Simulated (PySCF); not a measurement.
## C5H7NSe (charge +1): EPR calculation

System: C5H7NSe, charge +1, multiplicity 2, SMILES CCC1=N[Se][CH][CH+]1.
Method: UKS B3LYP, def2-TZVP-core on Se, pcH-1 on C H N, non-relativistic, mean-field spin-orbit, GIAO (PySCF 2.14.0).

It belongs to a series of runs on one base structure; here: electron removed.

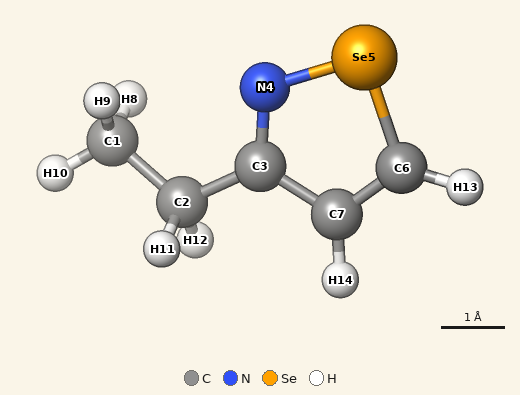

*The structure as given in the input (ball-and-stick view, seen at a tilt; atoms are numbered from 1 in the order of the input).*

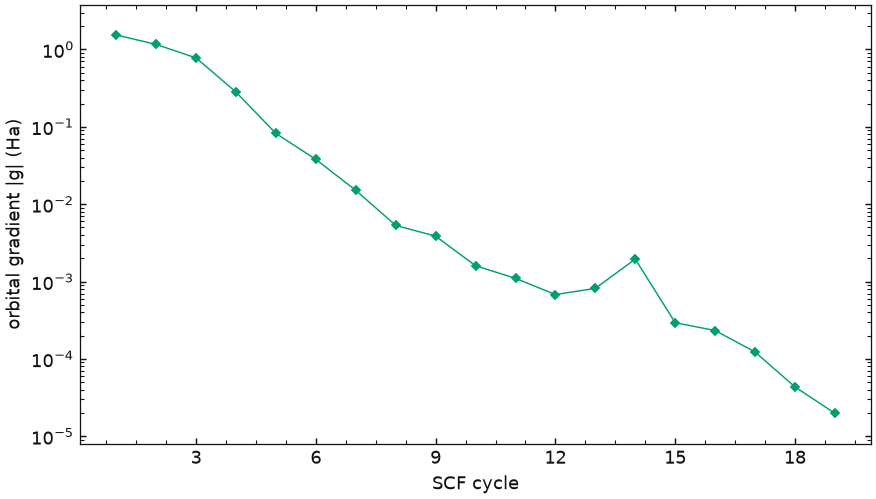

*Convergence of the self-consistent field: orbital gradient |g| against the SCF cycle.*

All cycles printed in the log are drawn one after another.

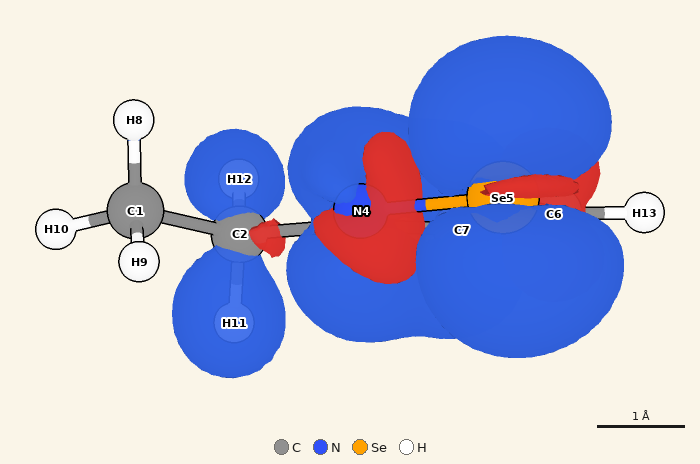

*Isosurfaces of the spin density at +0.01 (blue) and −0.01 e/Å³ (red), seen from the side.*

The unpaired spin (1 electron) lies mostly on Se5 (about 0.6), C3 (about 0.2) and C7 (about 0.1), in electrons by Hirshfeld's partition.

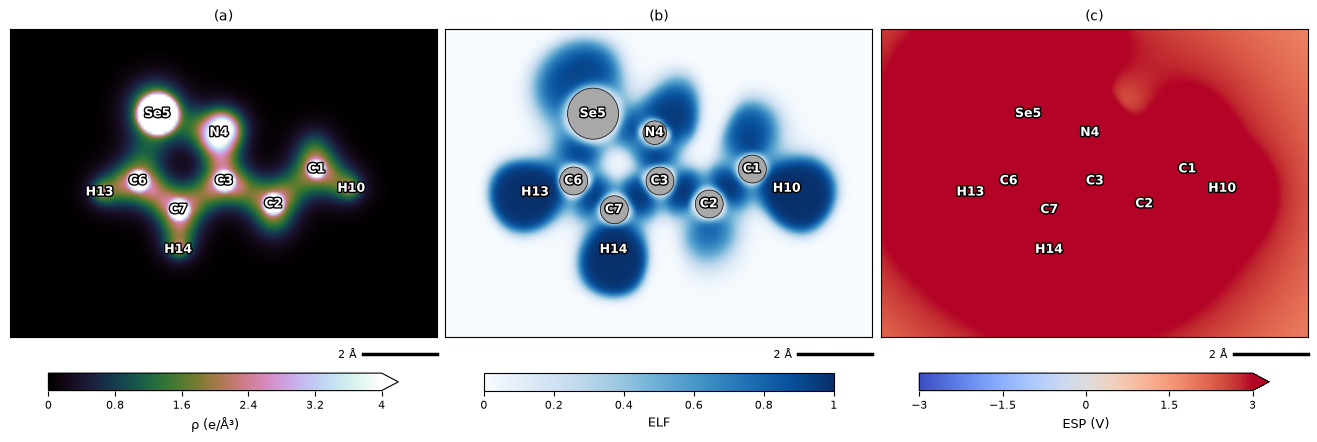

*(a) electron density; (b) ELF; (c) molecular electrostatic potential on the plane of atoms C2, C3 and N4. Grey discs, where drawn, cover atomic cores.*

C–C (1.35 Å): ρ at the midpoint is about 2.3 e/Å³; the ELF peaks at about 0.95 between the atoms (a multiple bond by its length, whose ELF region spreads away from the axis). C–H (1.07 Å): ρ is about 2.1 e/Å³ halfway; the ELF climbs to about 1 towards the hydrogen, as it does in any bond to H (a covalent bond by its length). The potential has no marked negative region in this plane.

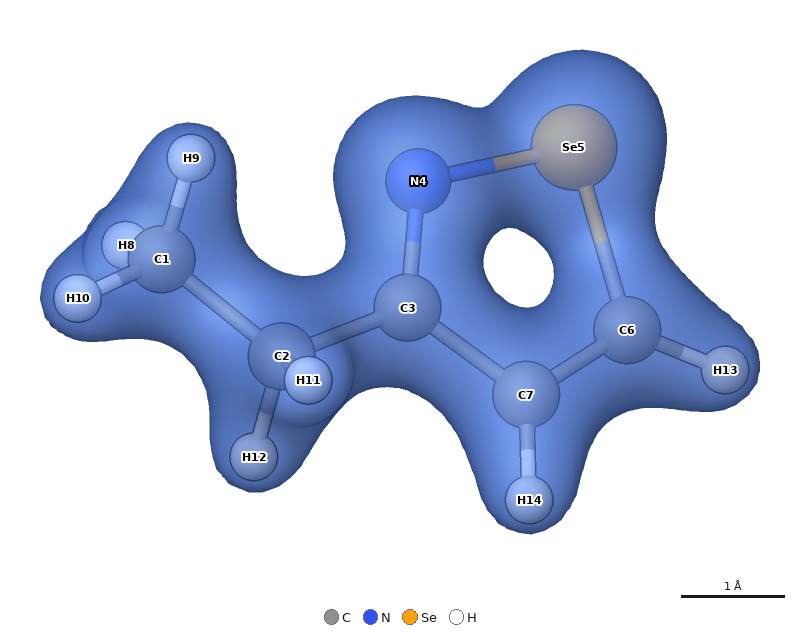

*Isosurface of the electron density at 0.6 e/Å³ (blue), seen at a tilt.*

At this value the surface is in one piece. On the grid the lowest density along these lines, outside the cores, is 2.5 e/Å³ (C–N, 1.31 Å), 2.3 e/Å³ (C–C, 1.35 Å), 1.4 e/Å³ (Se–N, 1.74 Å) and 1.1 e/Å³ (C–Se, 1.89 Å).

The input and output of the run follow.

### The input
```
{"job": {"kind": "epr", "basis": "pcH-1"}, "charge": 1, "multiplicity": 2}
C     -2.106787     0.539269    -0.219183
C     -1.020338    -0.358273     0.320986
C      0.356500     0.052608     0.021221
N      0.610978     1.212995    -0.536612
Se     2.305478     1.469296    -0.849987
C      2.664067    -0.232188    -0.107677
C      1.509794    -0.786563     0.305346
H     -2.125072     0.511851    -1.309222
H     -1.926218     1.577806     0.055736
H     -3.079504     0.226069     0.148336
H     -1.100005    -0.426876     1.419731
H     -1.169316    -1.398623    -0.003845
H      3.658230    -0.632776    -0.033770
H      1.421513    -1.755068     0.766773
```

The first line tells a small driver script what to run in PySCF; the rest is the geometry in Å.

Run as:
```bash
OMP_NUM_THREADS=1 python <driver script> task.json out
```

### What the program printed
```
UKS, coarse grid
  cycle   1  E = -2650.65234642  |g| = 1.54e+00
  cycle   2  E = -2650.26141525  |g| = 1.16e+00
  cycle   3  E = -2650.48286916  |g| = 7.77e-01
  cycle   4  E = -2650.74283367  |g| = 2.81e-01
  cycle   5  E = -2650.77835369  |g| = 8.20e-02
  cycle   6  E = -2650.78134177  |g| = 3.79e-02
  cycle   7  E = -2650.78206551  |g| = 1.51e-02
  cycle   8  E = -2650.78218910  |g| = 5.32e-03
  cycle   9  E = -2650.78221466  |g| = 3.86e-03
  cycle  10  E = -2650.78222853  |g| = 1.60e-03
  cycle  11  E = -2650.78223810  |g| = 1.10e-03
  cycle  12  E = -2650.78224204  |g| = 6.79e-04
UKS, final grid
  cycle   1  E = -2650.78223605  |g| = 8.17e-04
  cycle   2  E = -2650.78223528  |g| = 1.95e-03
  cycle   3  E = -2650.78223698  |g| = 2.94e-04
  cycle   4  E = -2650.78223714  |g| = 2.33e-04
  cycle   5  E = -2650.78223749  |g| = 1.23e-04
  cycle   6  E = -2650.78223751  |g| = 4.35e-05
  cycle   7  E = -2650.78223751  |g| = 1.98e-05
E = -2650.78223751 Eh   <S^2> = 0.7597 (exact 0.7500)
g shifts (ppm)      1          2          3
  rmc          -220       -220       -220
  gc            -21         55         44
  oz_so         110      42926      49310
  total        -128      42773      49144
hyperfine (MHz)  atom isotope    a_iso     a_fc   dipolar eigenvalues
    0   13C      -1.06      -1.03     -0.71     -0.07      0.78
    1   13C     -12.12     -11.41     -4.93     -3.57      8.50
    2   13C      17.58      18.35    -21.61    -20.76     42.37
    3   14N       1.99       0.85     -2.04      0.20      1.84
    4  77Se      17.91      27.12   -316.64   -297.46    614.10
    5   13C     -16.98     -16.71    -10.03      3.98      6.05
    6   13C       7.33       7.22    -13.59    -11.74     25.33
    7    1H      14.14      14.18     -1.59     -0.53      2.12
    8    1H       8.58       8.64     -1.73     -0.51      2.24
    9    1H      -0.97      -0.96     -1.07     -0.83      1.91
   10    1H     121.91     121.91     -4.70     -1.90      6.60
   11    1H      76.42      76.47     -4.27     -1.99      6.26
   12    1H       2.54       2.56     -2.16     -1.41      3.57
   13    1H     -12.05     -12.21     -6.73     -2.18      8.91
```

### Results in brief

| quantity | value |
| --- | --- |
| outcome | converged |
| total energy | −2650.782238 hartree |
| ⟨S²⟩ | 0.760 |
| isotropic g | 2.0329 |
| hardware | 1 CPU thread, shared host |
| wall time | 3.5 min |
| peak memory | 1.3 GiB |

Hardware: one thread of Arm Neoverse V1. The machine was shared with other jobs.
